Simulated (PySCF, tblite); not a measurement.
**C4H6BrN: geometry, infrared bands, NMR shifts and spin-spin couplings**

Wanted: the infrared bands, NMR shifts and spin-spin couplings of C4H6BrN (`[H]/N=C(\C)C(=C)Br`), by calculation.

Computed with tblite 0.8.0 and PySCF 2.14.0, with density-fitted response routines of our own, on a single molecule in the gas phase. Atoms count from 0, in the outputs and in this text.

## Step 1: The starting structure

12 atoms, charge 0, multiplicity 1; geometry from: force field or distance geometry start.

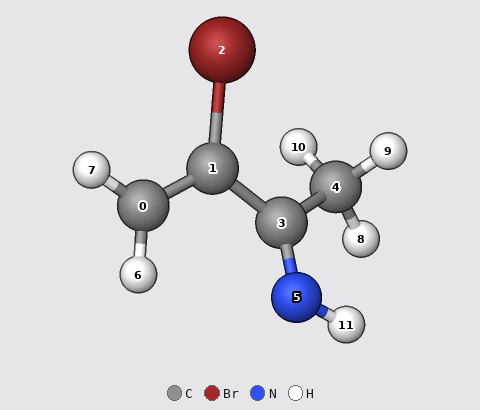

The starting geometry (carbon grey, bromine red, nitrogen blue, hydrogen white), atoms numbered.

## Step 2: Relaxing the molecule with GFN2-xTB

The job: settings as JSON, then the geometry in Å.

```
{"job": {"kind": "relax", "xc": "GFN2-xTB", "basis": "xTB"}, "charge": 0, "multiplicity": 1}
C      2.056300     0.579300     0.043000
C      0.934400     0.042400     0.554800
Br     0.991900    -0.966000     2.140400
C     -0.359700     0.241200    -0.169500
C     -1.430900    -0.830000    -0.035800
N     -0.591000     1.295500    -0.875400
H      2.012700     1.168500    -0.875600
H      3.020800     0.477500     0.526400
H     -2.075400    -0.811300    -0.921600
H     -2.039700    -0.635600     0.850800
H     -0.989400    -1.827200     0.018800
H     -1.528700     1.264900    -1.282300
```

Launch:

```sh
$ OMP_NUM_THREADS=1 python probes_run.py task.json out
```

This one command runs all jobs of the session in turn.

Log:

```text
step      E/eV     max force
  0    -505.19047    1.996
  1    -505.25689    1.246
  2    -505.29061    0.422
  3    -505.30118    0.370
  4    -505.31422    0.342
  5    -505.32580    0.386
  6    -505.33325    0.225
  7    -505.33781    0.239
  8    -505.34198    0.172
  9    -505.34533    0.155
 10    -505.34788    0.106
 11    -505.34950    0.108
 12    -505.35077    0.103
 13    -505.35204    0.103
 14    -505.35299    0.076
 15    -505.35349    0.053
 16    -505.35379    0.048
 17    -505.35409    0.054
 18    -505.35443    0.053
 19    -505.35474    0.046
 20    -505.35499    0.043
 21    -505.35526    0.055
 22    -505.35563    0.071
 23    -505.35614    0.078
 24    -505.35669    0.071
 25    -505.35721    0.072
 26    -505.35775    0.082
 27    -505.35841    0.090
 28    -505.35921    0.090
 29    -505.36017    0.089
 30    -505.36128    0.093
 31    -505.36246    0.106
 32    -505.36348    0.107
 33    -505.36430    0.081
 34    -505.36509    0.104
 35    -505.36594    0.103
 36    -505.36670    0.074
 37    -505.36722    0.059
 38    -505.36747    0.097
 39    -505.36792    0.049
 40    -505.36833    0.049
 41    -505.36875    0.048
 42    -505.36908    0.049
 43    -505.36942    0.050
 44    -505.36985    0.059
 45    -505.37029    0.061
 46    -505.37053    0.041
 47    -505.37070    0.037
 48    -505.37085    0.028
 49    -505.37100    0.031
 50    -505.37112    0.027
 51    -505.37120    0.021
 52    -505.37125    0.018
 53    -505.37129    0.016
 54    -505.37134    0.022
 55    -505.37140    0.021
 56    -505.37146    0.019
 57    -505.37152    0.022
 58    -505.37161    0.026
 59    -505.37172    0.034
 60    -505.37187    0.034
 61    -505.37202    0.034
 62    -505.37218    0.039
 63    -505.37237    0.041
 64    -505.37270    0.060
 65    -505.37315    0.069
 66    -505.37355    0.050
 67    -505.37374    0.029
 68    -505.37384    0.029
 69    -505.37395    0.049
 70    -505.37417    0.062
 71    -505.37453    0.085
 72    -505.37501    0.055
 73    -505.37536    0.036
 74    -505.37552    0.037
 75    -505.37570    0.050
 76    -505.37590    0.047
 77    -505.37607    0.034
 78    -505.37614    0.032
 79    -505.37620    0.027
 80    -505.37629    0.025
 81    -505.37639    0.020
 82    -505.37646    0.021
 83    -505.37649    0.011
 84    -505.37651    0.014
 85    -505.37652    0.015
 86    -505.37654    0.008
```

Relaxation path: (not every step is listed)

```
step  energy from step 0 (eV)  largest force (eV/Å)
   0                   0.0000                1.9958
   1                  -0.0664                1.2460
   2                  -0.1001                0.4216
   3                  -0.1107                0.3697
   4                  -0.1237                0.3418
   5                  -0.1353                0.3862
   6                  -0.1428                0.2254
   7                  -0.1473                0.2387
   8                  -0.1515                0.1719
  15                  -0.1630                0.0527
  22                  -0.1652                0.0710
  29                  -0.1697                0.0889
  36                  -0.1762                0.0740
  43                  -0.1789                0.0500
  50                  -0.1807                0.0272
  57                  -0.1810                0.0217
  64                  -0.1822                0.0599
  71                  -0.1841                0.0853
  78                  -0.1857                0.0322
  81                  -0.1859                0.0203
  82                  -0.1860                0.0211
  83                  -0.1860                0.0110
  84                  -0.1860                0.0136
  85                  -0.1861                0.0153
  86                  -0.1861                0.0083
```

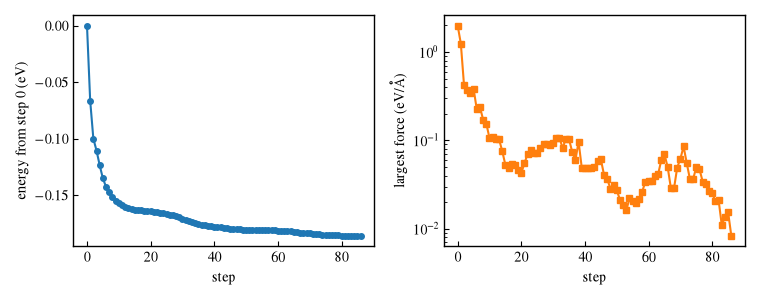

Energy and force, step by step.

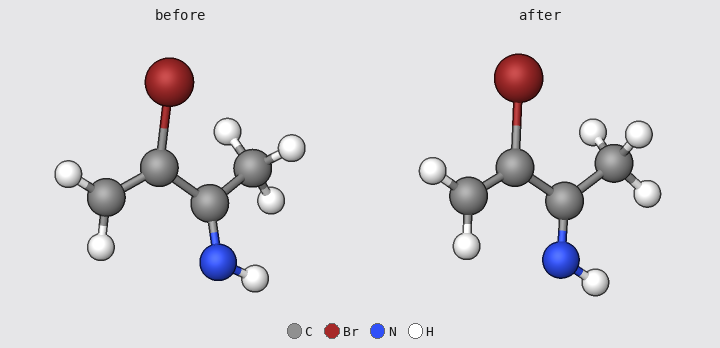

The geometry before (left) and after (right).

Close pairs (by a distance rule), those that changed most:

```
  bond  before (Å)  after (Å)  change (Å)
C1–Br2       1.880      1.913      +0.033
 C3–N5       1.290      1.264      -0.025
 C3–C4       1.521      1.498      -0.022
 C1–C3       1.496      1.475      -0.022
 C0–C1       1.345      1.327      -0.018
 C0–H6       1.092      1.076      -0.016
 C0–H7       1.084      1.076      -0.008
 C4–H8       1.096      1.089      -0.007
```

The final coordinates are the input of the step that follows.

## Step 3: Harmonic vibrations with GFN2-xTB

The job: settings as JSON, then the geometry in Å.

```
{"job": {"kind": "ir", "xc": "GFN2-xTB", "basis": "xTB"}, "charge": 0, "multiplicity": 1}
C      1.994695     0.738406     0.164516
C      0.925226    -0.002670     0.424654
Br     1.027319    -1.330747     1.797065
C     -0.355756     0.135675    -0.292386
C     -1.483995    -0.774214     0.087296
N     -0.389811     1.030375    -1.185252
H      1.935012     1.483299    -0.610075
H      2.922923     0.624568     0.696617
H     -2.362211    -0.567524    -0.522071
H     -1.741049    -0.638203     1.137572
H     -1.192930    -1.815041    -0.051533
H     -1.278225     1.115390    -1.672431
```

Log:

```text
mode    cm-1     km/mol
  1      23.3      6.28
  2     193.6      1.12
  3     205.1      1.64
  4     317.2      0.17
  5     323.9      4.00
  6     349.8     10.62
  7     440.6      6.17
  8     556.4      2.18
  9     598.7     12.57
 10     683.9      2.07
 11     829.4      1.85
 12     843.3     43.70
 13     904.6     21.25
 14    1008.1     26.47
 15    1008.3      3.09
 16    1040.8     78.29
 17    1120.3      0.22
 18    1300.2     75.90
 19    1361.5     50.13
 20    1384.2     23.09
 21    1464.6     13.65
 22    1466.6     26.41
 23    1627.3     61.04
 24    1694.5     53.83
 25    3007.6      7.33
 26    3018.0     25.45
 27    3030.4     24.01
 28    3111.1      6.31
 29    3150.6      4.11
 30    3354.7     18.90
```

The strongest bands and the atoms that carry them (share of the mass-weighted mode):

```
cm⁻¹  km/mol                                atoms
 843    43.7                             H11 77 %
1008    26.5  H9 27 %, H10 23 %, C3 18 %, C4 17 %
1041    78.3  H11 16 %, H6 13 %, H8 13 %, C3 12 %
1300    75.9                    C3 33 %, H11 27 %
1362    50.1                     H7 42 %, H6 30 %
1467    26.4           H10 38 %, H9 32 %, H8 23 %
1627    61.0                     C1 47 %, C0 40 %
1694    53.8                     C3 56 %, N5 33 %
```

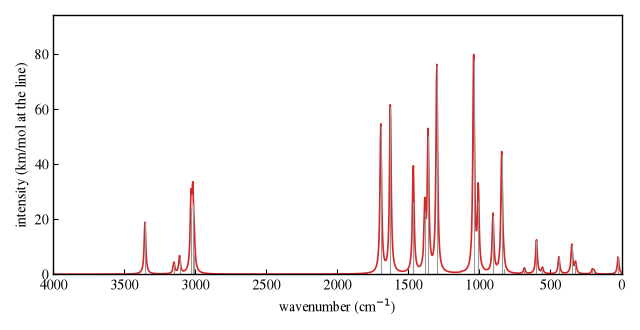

The infrared spectrum from these modes, unscaled. Lines are broadened to a width of 14 cm⁻¹ (Lorentzian).

## Step 4: Nuclear shieldings: PBE0/pcSseg-1

Settings changed since step 3:

```diff
@@ -1,2 +1,2 @@
-{"job": {"kind": "ir", "xc": "GFN2-xTB", "basis": "xTB"}, "charge": 0, "multiplicity": 1}
+{"job": {"kind": "nmr", "xc": "PBE0", "basis": "pcSseg-1"}, "charge": 0, "multiplicity": 1}
 C      1.994695     0.738406     0.164516
```

Level: GIAO PBE0/pcSseg-1 NMR shielding, non-relativistic, gas phase.

Log:

```text
coarse grid: 48008 points
cycle   1  E = -2783.9930256484  dE = -4.599e-01  |g| = 8.192e-01  |ddm| = 3.429e+00
cycle   2  E = -2783.9196943609  dE =  7.333e-02  |g| = 8.262e-01  |ddm| = 1.439e+00
cycle   3  E = -2784.0245054473  dE = -1.048e-01  |g| = 3.533e-01  |ddm| = 1.201e+00
cycle   4  E = -2784.0519707043  dE = -2.747e-02  |g| = 6.930e-02  |ddm| = 3.456e-01
cycle   5  E = -2784.0528893378  dE = -9.186e-04  |g| = 1.344e-02  |ddm| = 7.711e-02
cycle   6  E = -2784.0529388616  dE = -4.952e-05  |g| = 4.215e-03  |ddm| = 2.199e-02
cycle   7  E = -2784.0529436619  dE = -4.800e-06  |g| = 1.066e-03  |ddm| = 5.175e-03
final grid: 101136 points
cycle   8  E = -2784.0529754188  dE =  9.180e-08  |g| = 1.288e-03  |ddm| = 2.725e-03
cycle   9  E = -2784.0529749958  dE =  4.230e-07  |g| = 1.853e-03  |ddm| = 2.782e-03
cycle  10  E = -2784.0529758018  dE = -8.060e-07  |g| = 3.410e-04  |ddm| = 1.832e-03
cycle  11  E = -2784.0529758283  dE = -2.647e-08  |g| = 3.024e-05  |ddm| = 3.332e-04
cycle  12  E = -2784.0529758285  dE = -2.424e-10  |g| = 1.096e-05  |ddm| = 4.834e-05
converged SCF energy = -2784.0529758285

GIAO shielding tensors (ppm)
atom      isotropic    diamagn.    paramagn.     s11        s22        s33       span
  0 C       54.437     250.440    -196.002    -53.307     60.451    156.168    209.474
  1 C       37.608     255.555    -217.947    -62.331     79.671     95.484    157.814
  2 Br    2053.865    3122.366   -1068.501   1579.923   1710.014   2871.658   1291.735
  3 C       12.904     249.852    -236.948   -107.817     23.605    122.923    230.740
  4 C      154.227     249.751     -95.524    131.301    151.825    179.555     48.255
  5 N      -81.113     323.523    -404.636   -406.162    -45.689    208.513    614.675
  6 H       24.150      30.385      -6.235     21.681     22.114     28.653      6.972
  7 H       25.684      28.994      -3.309     22.216     23.471     31.367      9.151
  8 H       30.119      29.617       0.501     26.268     28.589     35.500      9.233
  9 H       29.040      29.078      -0.038     24.039     30.577     32.503      8.464
 10 H       29.051      29.095      -0.044     24.054     30.588     32.510      8.456
 11 H       21.019      32.577     -11.558     12.154     24.602     26.302     14.148
```

It took 20 s on 1 thread of Intel Xeon, shared host; peak memory 0.79 GiB.

The references, computed at this level on geometries of the same kind, shield at (ppm): 1H TMS 31.72, 13C TMS 186.9, 15N NH3 267.7, 79Br HBr 2622. Their shielding less the atom's gives the shift. The references are single molecules in the gas phase, so shifts against H2O, NH3, PH3, H3PO4 or CFCl3 are not on the usual liquid scales and can be off by tens of ppm. Atoms listed in one row are averaged.

```
      atoms                         environment  σ (ppm)  δ (ppm)
         C3             carbon bonded to 2 C, N     12.9    174.0
         C1            carbon bonded to 2 C, Br     37.6    149.3
         C0             carbon bonded to C, 2 H     54.4    132.5
         C4             carbon bonded to C, 3 H    154.2     32.7
        H11  hydrogen on a nitrogen bonded to C    21.02    10.70
         H6    hydrogen on a carbon bonded to C    24.15     7.57
         H7    hydrogen on a carbon bonded to C    25.68     6.03
H8, H9, H10    hydrogen on a carbon bonded to C    29.40     2.31
        Br2                 bromine bonded to C     2054      568
         N5             nitrogen bonded to C, H    -81.1    348.8
```

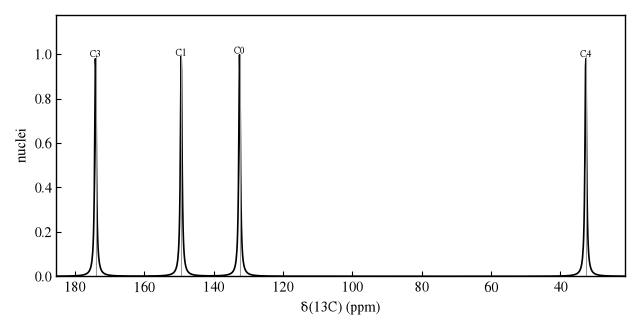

13C lines at the computed shifts, without couplings. Lines are broadened to a width of 0.57 ppm (Lorentzian).

The run also stored atomic charges by several schemes (e):

```
atoms  Mulliken    IAO  Hirshfeld  ESP fit
   C0      0.07  -0.27      -0.09    -0.10
   C1     -0.31  -0.08       0.00    -0.38
  Br2     -0.12  -0.02      -0.01    -0.02
   C3      0.02   0.18       0.09     0.77
   C4     -0.16  -0.46      -0.13    -0.55
   N5     -0.35  -0.45      -0.22    -0.74
```

ESP fit charges:

```
atom  value (e)
  C0      -0.10
  C1      -0.38
 Br2      -0.02
  C3       0.77
  C4      -0.55
  N5      -0.74
  H6       0.13
  H7       0.14
  H8       0.13
  H9       0.15
 H10       0.14
 H11       0.34
```

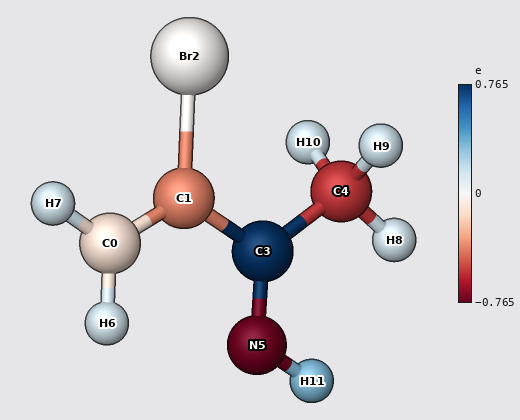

ESP fit charges, as colours on the atoms.

Mayer bond orders: C0–C1 1.91, C1–Br2 1.06, C1–C3 0.92, C3–C4 1.02, C3–N5 2.09.

## Step 5: J couplings: B3LYP/pcSseg-1+pcJ-1

Settings changed since step 4:

```diff
@@ -1,2 +1,2 @@
-{"job": {"kind": "nmr", "xc": "PBE0", "basis": "pcSseg-1"}, "charge": 0, "multiplicity": 1}
+{"job": {"kind": "j", "xc": "B3LYP", "basis": "pcJ-1"}, "charge": 0, "multiplicity": 1}
 C      1.994695     0.738406     0.164516
```

Level: B3LYP/pcJ-1 Br:pcSseg-1 indirect spin-spin coupling, non-relativistic, gas phase.

Log:

```text
coarse grid: 48008 points
cycle   1  E = -2784.6047061168  dE = -5.130e-01  |g| = 8.841e-01  |ddm| = 3.197e+00
cycle   2  E = -2784.4996680661  dE =  1.050e-01  |g| = 9.525e-01  |ddm| = 1.659e+00
cycle   3  E = -2784.6393028535  dE = -1.396e-01  |g| = 4.098e-01  |ddm| = 1.361e+00
cycle   4  E = -2784.6748249317  dE = -3.552e-02  |g| = 9.139e-02  |ddm| = 3.800e-01
cycle   5  E = -2784.6765028040  dE = -1.678e-03  |g| = 1.949e-02  |ddm| = 9.885e-02
cycle   6  E = -2784.6766076373  dE = -1.048e-04  |g| = 6.324e-03  |ddm| = 2.969e-02
cycle   7  E = -2784.6766182644  dE = -1.063e-05  |g| = 1.358e-03  |ddm| = 6.985e-03
cycle   8  E = -2784.6766186822  dE = -4.178e-07  |g| = 2.585e-04  |ddm| = 1.429e-03
final grid: 101136 points
cycle   9  E = -2784.6766208103  dE = -5.447e-09  |g| = 4.722e-04  |ddm| = 1.833e-03
cycle  10  E = -2784.6766206507  dE =  1.596e-07  |g| = 9.695e-04  |ddm| = 1.394e-03
cycle  11  E = -2784.6766208612  dE = -2.106e-07  |g| = 4.930e-05  |ddm| = 9.249e-04
cycle  12  E = -2784.6766208618  dE = -5.489e-10  |g| = 1.834e-05  |ddm| = 6.257e-05
converged SCF energy = -2784.6766208618

Indirect spin-spin couplings (Hz)
  i      j    bonds     total        FC       PSO       DSO        SD
  0 C    1 C    1     88.305    97.205    -9.196     0.296         -
  0 C    3 C    2      1.433     0.885     0.534     0.015         -
  0 C    4 C    3      0.978     0.793     0.261    -0.075         -
  0 C    5 N    3     -7.161    -4.555    -0.553    -0.013    -2.040
  0 C    6 H    1    173.865   173.132    -0.040     0.773         -
  0 C    7 H    1    171.351   170.457     0.095     0.799         -
  0 C    8 H    4      0.995     0.996     0.341    -0.342         -
  0 C    9 H    4     -0.980    -0.951     0.252    -0.282         -
  0 C   10 H    4     -0.958    -0.930     0.250    -0.278         -
  0 C   11 H    4     -0.364    -0.678     0.754    -0.440         -
  1 C    3 C    1     71.796    73.784    -2.387     0.399         -
  1 C    4 C    2     10.816    10.881    -0.135     0.069         -
  1 C    5 N    2    -16.212   -16.903    -0.203    -0.019     0.913
  1 C    6 H    2      4.408     6.106    -1.588    -0.109         -
  1 C    7 H    2     -5.550    -4.210    -1.198    -0.142         -
  1 C    8 H    3      7.640     7.553     0.359    -0.273         -
  1 C    9 H    3      2.002     1.901    -0.126     0.227         -
  1 C   10 H    3      2.010     1.906    -0.127     0.231         -
  1 C   11 H    3     27.635    27.623     0.488    -0.476         -
  3 C    4 C    1     43.192    44.639    -1.728     0.281         -
  3 C    5 N    1     -7.802   -13.857     8.344    -0.081    -2.208
  3 C    6 H    3      4.667     4.847    -0.283     0.102         -
  3 C    7 H    3      8.607     8.564     0.424    -0.380         -
  3 C    8 H    2     -3.167    -2.849    -0.340     0.022         -
  3 C    9 H    2     -7.362    -7.493    -0.017     0.148         -
  3 C   10 H    2     -7.315    -7.442    -0.020     0.147         -
  3 C   11 H    2     -5.297    -2.068    -2.688    -0.542         -
  4 C    5 N    2      3.734     2.944     0.792     0.024    -0.026
  4 C    6 H    4     -0.211    -0.237     0.299    -0.273         -
  4 C    7 H    4      0.594     0.617     0.336    -0.358         -
  4 C    8 H    1    133.194   131.314     1.118     0.762         -
  4 C    9 H    1    135.009   133.075     1.075     0.860         -
  4 C   10 H    1    135.069   133.136     1.074     0.860         -
  4 C   11 H    3      9.376     9.606    -0.281     0.051         -
  5 N    6 H    4      0.428     0.432     0.163    -0.182     0.015
  5 N    7 H    4     -0.349    -0.108    -0.317     0.130    -0.054
  5 N    8 H    3     -0.530    -0.906     0.284     0.022     0.071
  5 N    9 H    3     -2.029    -2.067    -0.091     0.159    -0.030
  5 N   10 H    3     -2.013    -2.054    -0.091     0.160    -0.029
  5 N   11 H    1    -55.886   -54.601    -0.933    -0.264    -0.088
  6 H    7 H    2     -2.298    -2.886     3.761    -3.173         -
  6 H    8 H    5      0.196     0.238     0.992    -1.034         -
  6 H    9 H    5      0.526     0.595     1.026    -1.095         -
  6 H   10 H    5      0.520     0.588     1.014    -1.081         -
  6 H   11 H    5      0.808     0.828     1.351    -1.371         -
  7 H    8 H    5      0.691     0.845     1.289    -1.443         -
  7 H    9 H    5      0.308     0.646     0.961    -1.299         -
  7 H   10 H    5      0.309     0.643     0.954    -1.287         -
  7 H   11 H    5      0.760     0.730     1.857    -1.826         -
  8 H    9 H    2    -13.294   -13.724     2.660    -2.231         -
  8 H   10 H    2    -13.239   -13.668     2.661    -2.232         -
  8 H   11 H    4     -0.919    -0.952    -1.999     2.033         -
  9 H   10 H    2    -19.400   -20.130     2.492    -1.762         -
  9 H   11 H    4     -2.568    -2.603     1.109    -1.075         -
 10 H   11 H    4     -2.534    -2.567     1.123    -1.089         -
```

Wall time 48 s (1 thread of Intel Xeon, shared host); peak memory 0.98 GiB.

A choice of the couplings up to four bonds, sorted by the number of bonds, with means over like pairs; isotopes 13C, 1H, 15N:

```
  pair  bonds  J (Hz)  Fermi contact (Hz)  dihedral (°)
 C0–H6      1   173.9               173.1             –
 C0–H7      1   171.4               170.5             –
 C4–H8      1   134.4               132.5             –
 C0–C1      1    88.3                97.2             –
 C1–C3      1    71.8                73.8             –
N5–H11      1   -55.9               -54.6             –
 C3–C4      1    43.2                44.6             –
 C3–N5      1    -7.8               -13.9             –
 C1–N5      2   -16.2               -16.9             –
 H8–H9      2   -15.3               -15.8             –
 C1–C4      2    10.8                10.9             –
 C3–H8      2    -5.9                -5.9             –
 C1–H7      2    -5.5                -4.2             –
C3–H11      2    -5.3                -2.1             –
 C1–H6      2     4.4                 6.1             –
 C4–N5      2     3.7                 2.9             –
 H6–H7      2    -2.3                -2.9             –
C1–H11      3    27.6                27.6           180
C4–H11      3     9.4                 9.6             0
 C3–H7      3     8.6                 8.6          -180
 C0–N5      3    -7.2                -4.6            -1
 C3–H6      3     4.7                 4.8             0
 C1–H8      3     3.9                 3.8             –
 N5–H8      3    -1.5                -1.7             –
H8–H11      4    -2.0                -2.0             –
```

The spin-dipole term was solved for some atoms only; pairs without it lack that part.

The response was solved for the nuclei of C, H, N alone, so couplings that need other nuclei can be missing.

Quadrupole couplings from the field gradients of the same density:

```
atom  isotope  eQq/h (MHz)     η
 Br2     79Br        572.5  0.08
  N5      14N       -4.779  0.22
```

## Step 6: Outcome

```
                                                              quantity                          value
                             strongest single infrared mode (GFN2-xTB)           1041 cm⁻¹, 78 km/mol
                                          zero-point energy (GFN2-xTB)                  56.4 kcal/mol
                                13C shifts against TMS (PBE0/pcSseg-1)  174.0, 149.3, 132.5, 32.7 ppm
1H shifts against TMS (PBE0/pcSseg-1, means over atoms taken as alike)    10.70, 7.57, 6.03, 2.31 ppm
                               79Br shifts against HBr (PBE0/pcSseg-1)                        568 ppm
                                15N shifts against NH3 (PBE0/pcSseg-1)                      348.8 ppm
                  largest coupling of the table (B3LYP/pcSseg-1+pcJ-1)        1J(C,H) C0–H6, 173.9 Hz
```

In words: Over 86 steps the energy fell by 0.186 eV; of the close pairs, C1–Br2 changed most, 1.880 to 1.913 Å. All 30 modes are real, so the xTB geometry is a minimum. The strongest single mode, at 1041 cm⁻¹, has its largest shares on H11, H6, H8 and C3 (the list is cut at 4 atoms). GFN2-xTB is a fitted tight-binding method: band positions and strengths are rough. Its intensities can rank the bands wrongly. C1 stands next to heavy halogen, whose spin-orbit shielding this run leaves out, so the computed shift lies too far downfield, most of all for carbon beside Br or I. At PBE0/pcSseg-1: The largest span, 1292 ppm, is at Br2, where the paramagnetic term is -1069 ppm. In the run at B3LYP/pcSseg-1+pcJ-1, the largest coupling of the table is C0–H6, 173.9 Hz, of which the Fermi-contact term gives 173.1 Hz. Couplings across rotatable bonds belong to this one conformer; where others are populated, the observed values are averages. Spin-orbit coupling is left out, which matters for shieldings and couplings at and beside the heavy atoms.
